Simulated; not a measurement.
SiH3ClO2: molecular dynamics (part 1 of 3)

System: SiH3ClO2.
Method: RHF/def2-SVP.

It belongs to a series of runs on one base structure; here: dynamics from the start. Figures and captions count atoms from 1; the log counts them from 0 in places.

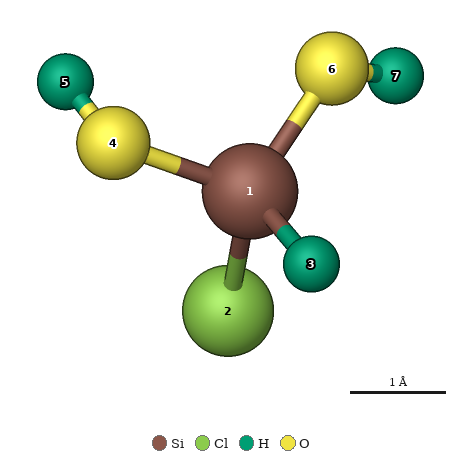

The structure as given in the input (ball-and-stick view, seen at a tilt; atoms are numbered from 1 in the order of the input). Bond lengths as drawn: Cl–Si 2.07 Å, H–O 0.94 Å, H–Si 1.46 Å and O–Si 1.62 to 1.63 Å.

Input file:
```yaml
crystal:
  periodic: [false, false, false]
  atoms:
    - { symbol: Si, position_ang: [-0.074954, -0.015496, -0.01288] }
    - { symbol: Cl, position_ang: [-0.081798, 0.106321, 2.058113] }
    - { symbol: H, position_ang: [1.31577, -0.070057, -0.448032] }
    - { symbol: O, position_ang: [-0.758331, 1.298137, -0.680038] }
    - { symbol: H, position_ang: [-1.693948, 1.426988, -0.652914] }
    - { symbol: O, position_ang: [-0.947268, -1.333807, -0.42366] }
    - { symbol: H, position_ang: [-0.960271, -2.108486, 0.115511] }
basis:
  gaussian: { orbitals: def2-SVP }
hamiltonian:
  xc: hf
md:
  timestep: 1.0
  n_steps: 150
  ensemble: nve
  temperature: 1500.0
  initial_velocities: maxwell_boltzmann
  seed: 806760
```

Machine: 1 thread of Arm Neoverse V1, 24 GiB of memory available, shared host.

Launched with:
```bash
dft run input.yaml --threads 1 --pin off --max-ram 2048MiB --backend cpu --events-out ev --progress --plain --runs-dir out
```

The program's output:
```
Engine: dft, aarch64-unknown-linux-gnu
Functional definition: HF
  exchange = exact_x
  correlation = 0
786 factors; integrals over basis functions are off by at most 5.5e-4 eV
mean field evaluation 1: about -24478.7373 eV, gradient 4.2e1 eV
mean field evaluation 2: about -24478.7381 eV, gradient 4.2e1 eV
mean field evaluation 4: about -24482.0804 eV, gradient 2.4e0 eV
mean field evaluation 8: about -24482.0989 eV, gradient 5.7e-5 eV
mean field -24482.09894013 eV, -899.7005414869 hartree, gradient 8.4e-6 eV, S^2 0.000000; 0 other end points of the search recorded, 0 dependent functions left out
the calculation of the forces begins
reference -24482.09894013 eV, -899.7005414869 hartree; 25, 25 occupied and 54, 54 virtual orbitals, 786 factors
md step     0: t =     0.00 fs  T =  1500.0 K  F+E_penalty+E_count = -24482.09894013 eV  E_kin = 0.969450 eV  conserved = -24481.12949013 eV  (27 SCF iters)
these checks for a lower state are left out or cut short: starts, cluster_reference, orbital_swaps, neighbouring_geometries, increment
786 factors; integrals over basis functions are off by at most 5.4e-4 eV
mean field evaluation 16: about -24482.0205 eV, gradient 3.4e-5 eV
mean field -24482.02051528 eV, -899.6976594269 hartree, gradient 3.4e-5 eV, S^2 0.000000; 0 other end points of the search recorded, 0 dependent functions left out
the calculation of the forces begins
reference -24482.02051528 eV, -899.6976594269 hartree; 25, 25 occupied and 54, 54 virtual orbitals, 786 factors
md step     1: t =     1.00 fs  T =  1393.1 K  F+E_penalty+E_count = -24482.02051528 eV  E_kin = 0.900336 eV  conserved = -24481.12017915 eV  (23 SCF iters)
[... from here on the SCF iterations and repeated set-up lines of each step are left out, up to the last step ...]
md step     2: t =     2.00 fs  T =  1247.1 K  F+E_penalty+E_count = -24481.91788706 eV  E_kin = 0.805974 eV  conserved = -24481.11191311 eV  (22 SCF iters)
md step     3: t =     3.00 fs  T =  1205.2 K  F+E_penalty+E_count = -24481.90096369 eV  E_kin = 0.778899 eV  conserved = -24481.12206519 eV  (22 SCF iters)
md step     4: t =     4.00 fs  T =  1110.8 K  F+E_penalty+E_count = -24481.84265860 eV  E_kin = 0.717892 eV  conserved = -24481.12476634 eV  (23 SCF iters)
md step     5: t =     5.00 fs  T =   893.6 K  F+E_penalty+E_count = -24481.69476760 eV  E_kin = 0.577503 eV  conserved = -24481.11726473 eV  (23 SCF iters)
md step     6: t =     6.00 fs  T =   705.5 K  F+E_penalty+E_count = -24481.56603672 eV  E_kin = 0.455993 eV  conserved = -24481.11004422 eV  (23 SCF iters)
md step     7: t =     7.00 fs  T =   667.3 K  F+E_penalty+E_count = -24481.54947202 eV  E_kin = 0.431282 eV  conserved = -24481.11819032 eV  (23 SCF iters)
md step     8: t =     8.00 fs  T =   635.0 K  F+E_penalty+E_count = -24481.53552382 eV  E_kin = 0.410413 eV  conserved = -24481.12511085 eV  (22 SCF iters)
md step     9: t =     9.00 fs  T =   505.3 K  F+E_penalty+E_count = -24481.43993931 eV  E_kin = 0.326591 eV  conserved = -24481.11334826 eV  (23 SCF iters)
md step    10: t =    10.00 fs  T =   471.6 K  F+E_penalty+E_count = -24481.41593128 eV  E_kin = 0.304781 eV  conserved = -24481.11114996 eV  (23 SCF iters)
md step    11: t =    11.00 fs  T =   580.4 K  F+E_penalty+E_count = -24481.49683701 eV  E_kin = 0.375112 eV  conserved = -24481.12172499 eV  (22 SCF iters)
md step    12: t =    12.00 fs  T =   644.7 K  F+E_penalty+E_count = -24481.53926735 eV  E_kin = 0.416661 eV  conserved = -24481.12260611 eV  (23 SCF iters)
md step    13: t =    13.00 fs  T =   623.8 K  F+E_penalty+E_count = -24481.51959021 eV  E_kin = 0.403167 eV  conserved = -24481.11642275 eV  (23 SCF iters)
md step    14: t =    14.00 fs  T =   647.1 K  F+E_penalty+E_count = -24481.53023046 eV  E_kin = 0.418190 eV  conserved = -24481.11204032 eV  (23 SCF iters)
md step    15: t =    15.00 fs  T =   774.1 K  F+E_penalty+E_count = -24481.62227866 eV  E_kin = 0.500317 eV  conserved = -24481.12196194 eV  (22 SCF iters)
md step    16: t =    16.00 fs  T =   827.5 K  F+E_penalty+E_count = -24481.66148573 eV  E_kin = 0.534821 eV  conserved = -24481.12666474 eV  (23 SCF iters)
md step    17: t =    17.00 fs  T =   741.1 K  F+E_penalty+E_count = -24481.59300478 eV  E_kin = 0.478971 eV  conserved = -24481.11403341 eV  (23 SCF iters)
md step    18: t =    18.00 fs  T =   718.3 K  F+E_penalty+E_count = -24481.57903646 eV  E_kin = 0.464213 eV  conserved = -24481.11482307 eV  (22 SCF iters)
md step    19: t =    19.00 fs  T =   769.2 K  F+E_penalty+E_count = -24481.61982575 eV  E_kin = 0.497124 eV  conserved = -24481.12270143 eV  (22 SCF iters)
md step    20: t =    20.00 fs  T =   745.5 K  F+E_penalty+E_count = -24481.60338606 eV  E_kin = 0.481819 eV  conserved = -24481.12156752 eV  (23 SCF iters)
md step    21: t =    21.00 fs  T =   652.0 K  F+E_penalty+E_count = -24481.53699068 eV  E_kin = 0.421408 eV  conserved = -24481.11558314 eV  (23 SCF iters)
md step    22: t =    22.00 fs  T =   614.2 K  F+E_penalty+E_count = -24481.50916636 eV  E_kin = 0.396984 eV  conserved = -24481.11218244 eV  (23 SCF iters)
md step    23: t =    23.00 fs  T =   668.3 K  F+E_penalty+E_count = -24481.55430565 eV  E_kin = 0.431895 eV  conserved = -24481.12241037 eV  (29 SCF iters)
md step    24: t =    24.00 fs  T =   643.9 K  F+E_penalty+E_count = -24481.54026620 eV  E_kin = 0.416166 eV  conserved = -24481.12410022 eV  (23 SCF iters)
md step    25: t =    25.00 fs  T =   536.2 K  F+E_penalty+E_count = -24481.45771776 eV  E_kin = 0.346538 eV  conserved = -24481.11118011 eV  (23 SCF iters)
md step    26: t =    26.00 fs  T =   554.6 K  F+E_penalty+E_count = -24481.47360063 eV  E_kin = 0.358463 eV  conserved = -24481.11513783 eV  (23 SCF iters)
md step    27: t =    27.00 fs  T =   659.5 K  F+E_penalty+E_count = -24481.54833401 eV  E_kin = 0.426266 eV  conserved = -24481.12206779 eV  (22 SCF iters)
md step    28: t =    28.00 fs  T =   704.3 K  F+E_penalty+E_count = -24481.57570827 eV  E_kin = 0.455197 eV  conserved = -24481.12051109 eV  (23 SCF iters)
md step    29: t =    29.00 fs  T =   709.4 K  F+E_penalty+E_count = -24481.57234144 eV  E_kin = 0.458498 eV  conserved = -24481.11384392 eV  (23 SCF iters)
md step    30: t =    30.00 fs  T =   802.7 K  F+E_penalty+E_count = -24481.63203300 eV  E_kin = 0.518813 eV  conserved = -24481.11321993 eV  (22 SCF iters)
md step    31: t =    31.00 fs  T =   965.6 K  F+E_penalty+E_count = -24481.74978613 eV  E_kin = 0.624067 eV  conserved = -24481.12571943 eV  (23 SCF iters)
md step    32: t =    32.00 fs  T =   999.8 K  F+E_penalty+E_count = -24481.76863773 eV  E_kin = 0.646176 eV  conserved = -24481.12246156 eV  (23 SCF iters)
md step    33: t =    33.00 fs  T =   969.4 K  F+E_penalty+E_count = -24481.73782320 eV  E_kin = 0.626506 eV  conserved = -24481.11131746 eV  (22 SCF iters)
md step    34: t =    34.00 fs  T =  1052.6 K  F+E_penalty+E_count = -24481.79997099 eV  E_kin = 0.680289 eV  conserved = -24481.11968205 eV  (22 SCF iters)
md step    35: t =    35.00 fs  T =  1129.7 K  F+E_penalty+E_count = -24481.85490737 eV  E_kin = 0.730149 eV  conserved = -24481.12475870 eV  (22 SCF iters)
md step    36: t =    36.00 fs  T =  1079.4 K  F+E_penalty+E_count = -24481.81842907 eV  E_kin = 0.697606 eV  conserved = -24481.12082275 eV  (22 SCF iters)
md step    37: t =    37.00 fs  T =   983.7 K  F+E_penalty+E_count = -24481.74885616 eV  E_kin = 0.635769 eV  conserved = -24481.11308728 eV  (23 SCF iters)
md step    38: t =    38.00 fs  T =   978.8 K  F+E_penalty+E_count = -24481.75008625 eV  E_kin = 0.632622 eV  conserved = -24481.11746461 eV  (22 SCF iters)
md step    39: t =    39.00 fs  T =   974.2 K  F+E_penalty+E_count = -24481.75727770 eV  E_kin = 0.629615 eV  conserved = -24481.12766280 eV  (22 SCF iters)
md step    40: t =    40.00 fs  T =   820.3 K  F+E_penalty+E_count = -24481.64728160 eV  E_kin = 0.530185 eV  conserved = -24481.11709695 eV  (23 SCF iters)
md step    41: t =    41.00 fs  T =   692.1 K  F+E_penalty+E_count = -24481.55852525 eV  E_kin = 0.447327 eV  conserved = -24481.11119789 eV  (22 SCF iters)
md step    42: t =    42.00 fs  T =   700.2 K  F+E_penalty+E_count = -24481.57333328 eV  E_kin = 0.452524 eV  conserved = -24481.12080929 eV  (23 SCF iters)
md step    43: t =    43.00 fs  T =   689.3 K  F+E_penalty+E_count = -24481.56767366 eV  E_kin = 0.445520 eV  conserved = -24481.12215397 eV  (23 SCF iters)
md step    44: t =    44.00 fs  T =   607.2 K  F+E_penalty+E_count = -24481.50961312 eV  E_kin = 0.392406 eV  conserved = -24481.11720761 eV  (22 SCF iters)
md step    45: t =    45.00 fs  T =   562.8 K  F+E_penalty+E_count = -24481.47556403 eV  E_kin = 0.363768 eV  conserved = -24481.11179583 eV  (22 SCF iters)
md step    46: t =    46.00 fs  T =   636.9 K  F+E_penalty+E_count = -24481.53171165 eV  E_kin = 0.411629 eV  conserved = -24481.12008282 eV  (22 SCF iters)
md step    47: t =    47.00 fs  T =   678.7 K  F+E_penalty+E_count = -24481.56472426 eV  E_kin = 0.438638 eV  conserved = -24481.12608657 eV  (22 SCF iters)
md step    48: t =    48.00 fs  T =   601.9 K  F+E_penalty+E_count = -24481.50283056 eV  E_kin = 0.389001 eV  conserved = -24481.11382914 eV  (23 SCF iters)
md step    49: t =    49.00 fs  T =   595.9 K  F+E_penalty+E_count = -24481.49919969 eV  E_kin = 0.385129 eV  conserved = -24481.11407062 eV  (28 SCF iters)
md step    50: t =    50.00 fs  T =   677.8 K  F+E_penalty+E_count = -24481.56012825 eV  E_kin = 0.438045 eV  conserved = -24481.12208302 eV  (22 SCF iters)
md step    51: t =    51.00 fs  T =   697.6 K  F+E_penalty+E_count = -24481.57265246 eV  E_kin = 0.450865 eV  conserved = -24481.12178774 eV  (22 SCF iters)
md step    52: t =    52.00 fs  T =   646.2 K  F+E_penalty+E_count = -24481.53402011 eV  E_kin = 0.417632 eV  conserved = -24481.11638821 eV  (22 SCF iters)
md step    53: t =    53.00 fs  T =   645.9 K  F+E_penalty+E_count = -24481.52965444 eV  E_kin = 0.417453 eV  conserved = -24481.11220164 eV  (23 SCF iters)
md step    54: t =    54.00 fs  T =   751.3 K  F+E_penalty+E_count = -24481.60762612 eV  E_kin = 0.485545 eV  conserved = -24481.12208154 eV  (22 SCF iters)
md step    55: t =    55.00 fs  T =   791.8 K  F+E_penalty+E_count = -24481.63660404 eV  E_kin = 0.511769 eV  conserved = -24481.12483525 eV  (22 SCF iters)
md step    56: t =    56.00 fs  T =   729.6 K  F+E_penalty+E_count = -24481.58399604 eV  E_kin = 0.471568 eV  conserved = -24481.11242790 eV  (23 SCF iters)
md step    57: t =    57.00 fs  T =   755.9 K  F+E_penalty+E_count = -24481.60402959 eV  E_kin = 0.488554 eV  conserved = -24481.11547588 eV  (22 SCF iters)
md step    58: t =    58.00 fs  T =   843.3 K  F+E_penalty+E_count = -24481.66759935 eV  E_kin = 0.545017 eV  conserved = -24481.12258207 eV  (23 SCF iters)
md step    59: t =    59.00 fs  T =   850.1 K  F+E_penalty+E_count = -24481.67092550 eV  E_kin = 0.549444 eV  conserved = -24481.12148179 eV  (23 SCF iters)
md step    60: t =    60.00 fs  T =   794.4 K  F+E_penalty+E_count = -24481.62843590 eV  E_kin = 0.513417 eV  conserved = -24481.11501868 eV  (23 SCF iters)
md step    61: t =    61.00 fs  T =   814.4 K  F+E_penalty+E_count = -24481.63902706 eV  E_kin = 0.526333 eV  conserved = -24481.11269419 eV  (24 SCF iters)
md step    62: t =    62.00 fs  T =   927.5 K  F+E_penalty+E_count = -24481.72372070 eV  E_kin = 0.599449 eV  conserved = -24481.12427131 eV  (22 SCF iters)
md step    63: t =    63.00 fs  T =   939.4 K  F+E_penalty+E_count = -24481.73071901 eV  E_kin = 0.607146 eV  conserved = -24481.12357282 eV  (23 SCF iters)
md step    64: t =    64.00 fs  T =   864.0 K  F+E_penalty+E_count = -24481.66976185 eV  E_kin = 0.558379 eV  conserved = -24481.11138295 eV  (22 SCF iters)
md step    65: t =    65.00 fs  T =   891.2 K  F+E_penalty+E_count = -24481.69312062 eV  E_kin = 0.575988 eV  conserved = -24481.11713290 eV  (22 SCF iters)
md step    66: t =    66.00 fs  T =   948.0 K  F+E_penalty+E_count = -24481.73640199 eV  E_kin = 0.612724 eV  conserved = -24481.12367785 eV  (22 SCF iters)
md step    67: t =    67.00 fs  T =   897.8 K  F+E_penalty+E_count = -24481.70151546 eV  E_kin = 0.580278 eV  conserved = -24481.12123774 eV  (23 SCF iters)
md step    68: t =    68.00 fs  T =   795.0 K  F+E_penalty+E_count = -24481.62711382 eV  E_kin = 0.513792 eV  conserved = -24481.11332179 eV  (22 SCF iters)
md step    69: t =    69.00 fs  T =   793.6 K  F+E_penalty+E_count = -24481.62740940 eV  E_kin = 0.512874 eV  conserved = -24481.11453539 eV  (23 SCF iters)
md step    70: t =    70.00 fs  T =   851.8 K  F+E_penalty+E_count = -24481.67712109 eV  E_kin = 0.550530 eV  conserved = -24481.12659123 eV  (22 SCF iters)
md step    71: t =    71.00 fs  T =   771.2 K  F+E_penalty+E_count = -24481.61936607 eV  E_kin = 0.498399 eV  conserved = -24481.12096683 eV  (23 SCF iters)
md step    72: t =    72.00 fs  T =   643.7 K  F+E_penalty+E_count = -24481.52639678 eV  E_kin = 0.415995 eV  conserved = -24481.11040202 eV  (23 SCF iters)
md step    73: t =    73.00 fs  T =   640.6 K  F+E_penalty+E_count = -24481.53290929 eV  E_kin = 0.414047 eV  conserved = -24481.11886213 eV  (23 SCF iters)
md step    74: t =    74.00 fs  T =   643.3 K  F+E_penalty+E_count = -24481.53901406 eV  E_kin = 0.415793 eV  conserved = -24481.12322090 eV  (29 SCF iters)
md step    75: t =    75.00 fs  T =   554.8 K  F+E_penalty+E_count = -24481.47693287 eV  E_kin = 0.358591 eV  conserved = -24481.11834172 eV  (23 SCF iters)
md step    76: t =    76.00 fs  T =   485.6 K  F+E_penalty+E_count = -24481.42435867 eV  E_kin = 0.313852 eV  conserved = -24481.11050710 eV  (22 SCF iters)
md step    77: t =    77.00 fs  T =   573.8 K  F+E_penalty+E_count = -24481.48749158 eV  E_kin = 0.370830 eV  conserved = -24481.11666138 eV  (23 SCF iters)
md step    78: t =    78.00 fs  T =   696.4 K  F+E_penalty+E_count = -24481.57687623 eV  E_kin = 0.450081 eV  conserved = -24481.12679522 eV  (22 SCF iters)
md step    79: t =    79.00 fs  T =   686.0 K  F+E_penalty+E_count = -24481.55983284 eV  E_kin = 0.443330 eV  conserved = -24481.11650317 eV  (23 SCF iters)
md step    80: t =    80.00 fs  T =   695.7 K  F+E_penalty+E_count = -24481.56168053 eV  E_kin = 0.449609 eV  conserved = -24481.11207127 eV  (23 SCF iters)
md step    81: t =    81.00 fs  T =   805.1 K  F+E_penalty+E_count = -24481.64254104 eV  E_kin = 0.520330 eV  conserved = -24481.12221065 eV  (23 SCF iters)
md step    82: t =    82.00 fs  T =   850.9 K  F+E_penalty+E_count = -24481.67358134 eV  E_kin = 0.549948 eV  conserved = -24481.12363358 eV  (23 SCF iters)
md step    83: t =    83.00 fs  T =   790.7 K  F+E_penalty+E_count = -24481.62884662 eV  E_kin = 0.511054 eV  conserved = -24481.11779231 eV  (22 SCF iters)
md step    84: t =    84.00 fs  T =   758.3 K  F+E_penalty+E_count = -24481.60197210 eV  E_kin = 0.490081 eV  conserved = -24481.11189104 eV  (22 SCF iters)
md step    85: t =    85.00 fs  T =   845.9 K  F+E_penalty+E_count = -24481.66729037 eV  E_kin = 0.546692 eV  conserved = -24481.12059825 eV  (23 SCF iters)
md step    86: t =    86.00 fs  T =   895.4 K  F+E_penalty+E_count = -24481.70444523 eV  E_kin = 0.578704 eV  conserved = -24481.12574154 eV  (23 SCF iters)
md step    87: t =    87.00 fs  T =   820.1 K  F+E_penalty+E_count = -24481.64336249 eV  E_kin = 0.530034 eV  conserved = -24481.11332883 eV  (23 SCF iters)
md step    88: t =    88.00 fs  T =   804.7 K  F+E_penalty+E_count = -24481.63358501 eV  E_kin = 0.520103 eV  conserved = -24481.11348212 eV  (23 SCF iters)
md step    89: t =    89.00 fs  T =   870.8 K  F+E_penalty+E_count = -24481.68457962 eV  E_kin = 0.562824 eV  conserved = -24481.12175513 eV  (22 SCF iters)
md step    90: t =    90.00 fs  T =   877.9 K  F+E_penalty+E_count = -24481.68926273 eV  E_kin = 0.567415 eV  conserved = -24481.12184819 eV  (24 SCF iters)
```

Time and hardware: the run behind this (7 atoms in its input) needed 2.7 min (wall time) on one thread of Arm Neoverse V1. The machine was shared with other jobs. The program was a development build.
